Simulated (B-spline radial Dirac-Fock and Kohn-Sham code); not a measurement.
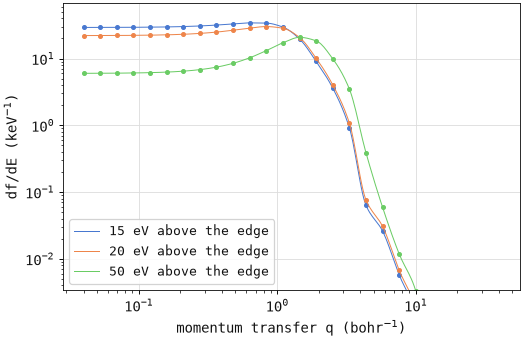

Figure. The generalised oscillator strength of one subshell against momentum transfer, at the energies in the key. Species: the berkelium atom, P2 (6p1/2) edge at 37.0 eV (a computed orbital energy). The calculation used first Born approximation, a Dirac–Hartree–Slater potential with a Latter tail, continuum alone (no white lines) (a B-spline radial code).

At 50 eV above the edge the optical limit (small q) is 6.01 keV⁻¹; the strength rises to 20.8 keV⁻¹ at q ≈ 1.5 bohr⁻¹ and has dropped to half near q ≈ 2.5 bohr⁻¹. At 15 eV above the edge the optical limit is 29.2 keV⁻¹.
